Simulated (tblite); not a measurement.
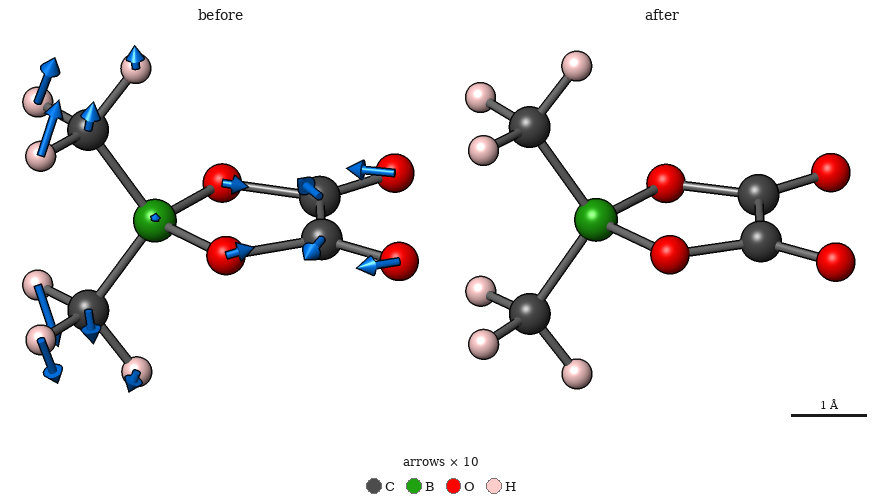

The structure of C₄H₆BO₄ (charge −1) before (left) and after (right) a relaxation, at one scale. The blue arrows give the displacements, 10 times their true length.

A ball-and-stick model, seen at a tilt.

Level of theory: tblite 0.8.0, GFN2-xTB geometry optimisation, gas phase. 

> Describe what moved and what it gained.

The largest move after the best rigid fit is that of an H atom, 0.089 Å. Largest moves by element: H 0.089 Å, O 0.069 Å, C 0.058 Å, B 0.012 Å. Among the contacts that change: C–C 1.441 → 1.541 Å, C–O 1.379 → 1.297 Å, B–C 1.584 → 1.633 Å, C–O 1.263 → 1.217 Å. Among the angles between lasting bonds that change: B–O–C 108.0° → 110.7°, O–B–O 104.1° → 101.5°, C–B–C 111.8° → 114.0°. After 26 geometry steps the energy has fallen by 0.617 eV.
